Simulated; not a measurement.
# Structure of PtC

PtC in the cubic space group Pm3̄m; a = 2.808 Å. Cell and atoms were relaxed with PBE.

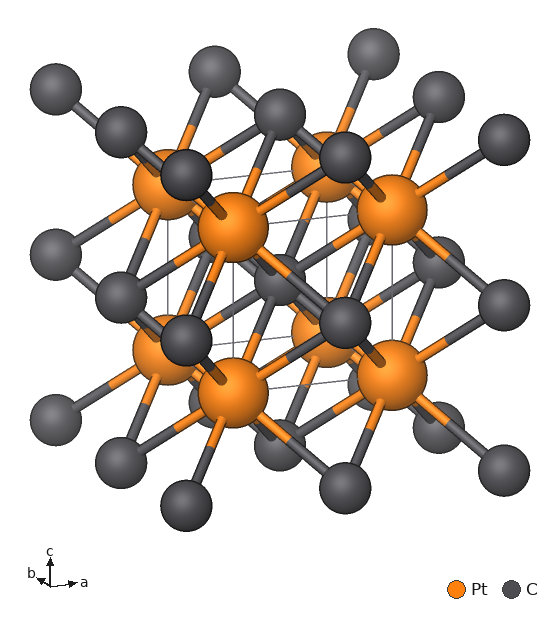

Atoms beyond the cell are drawn where they complete the neighbours of those inside.

Around each Pt lie eight C, at the corners of a regular cube, 2.43 Å away. The PtC₈ cubes share faces, edges and corners with one another. Each C is bound to eight Pt. Taken together, the bonds run through the whole crystal in three dimensions.

With 1 formula unit in a cell of 22.1 Å³ the density is 15.54 g/cm³. This arrangement was built for the calculation; it isn't taken from a measured crystal.

The run (cell relaxation, PBE, PtC, 2 atoms, k-mesh 14×14×14, cutoff 420 eV) took 6.2 s on 2 threads of Arm Neoverse V1, shared host.
